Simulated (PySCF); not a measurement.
InO (charge −1)

| atom | x (Å) | y (Å) | z (Å) |
| --- | --- | --- | --- |
| In | 0.0000 | 0.0000 | -0.2372 |
| O | 0.0000 | 0.0000 | 1.7038 |

Core potentials replace the inner electrons of In.

These are results of PySCF 2.14.0, PBE0/aug-cc-pVDZ(-PP), non-relativistic Hamiltonian with scalar-relativistic core potentials where named, at a bond length of 1.941 Å, not measurements.

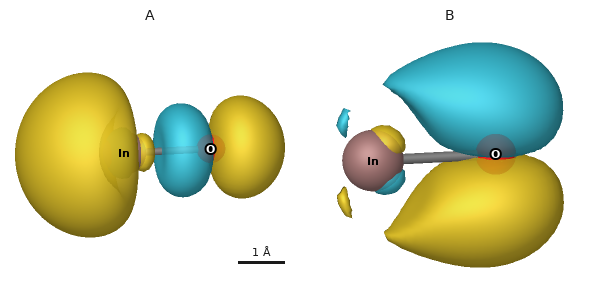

Figure 1. Two frontier orbitals, each drawn at the value that holds 80 % of its norm (yellow and cyan are the two phases), in no order; of a degenerate pair one member is drawn.

> Label each orbital by symmetry, say whether it is occupied, and order them by energy.

Orbital B: π, occupied, −0.93 eV; mainly on O (85 %).
Orbital A: σ, occupied, −0.53 eV; shared between the atoms (In 55 %, O 45 %).

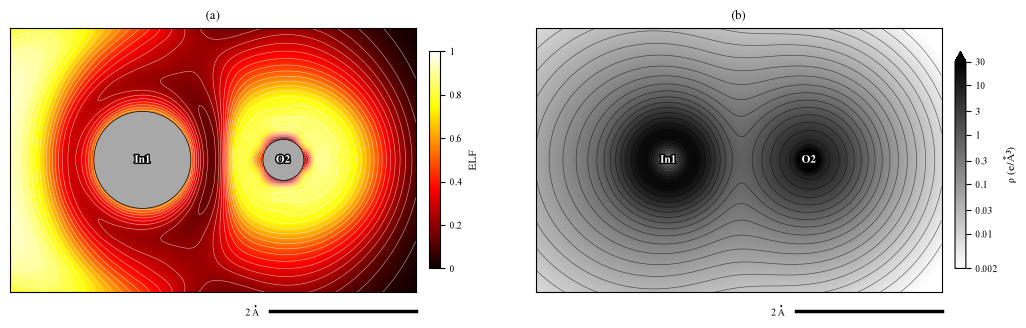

Figure 2. (a) ELF; (b) electron density on a plane that holds the molecular axis. Grey discs cover the atomic cores in the ELF map.

> Read the bonding off the picture.

- The section cuts through In and O sites.
- In–O (1.94 Å): ρ is about 0.82 e/Å³ halfway; the ELF peaks at about 0.85 in the valence shell of O, 0.6 Å from its nucleus, and drops to about 0.15 between the two atoms.
- The ELF also peaks beside O2, away from the bonds: lone-pair regions.

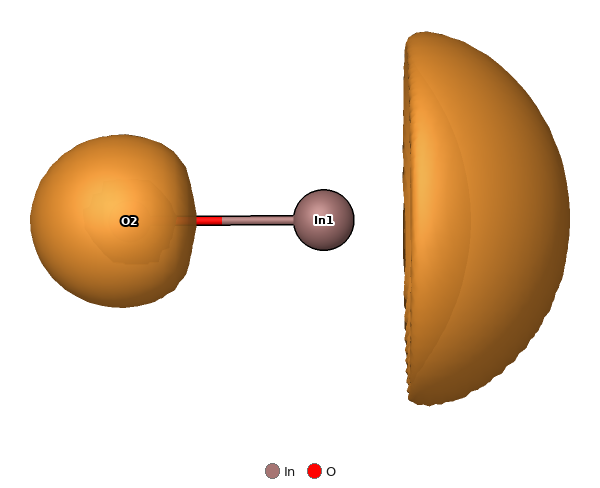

Figure 3. Isosurface of the ELF at 0.75 (orange), seen from one side. Only the valence region is drawn (cores and ρ < 0.01 e/Å³ removed).

> What do the ELF domains correspond to?

At this value the surface marks out one lobe on In, pointing away from the bonds (lone pairs) and one region wrapped around O (its valence shell).
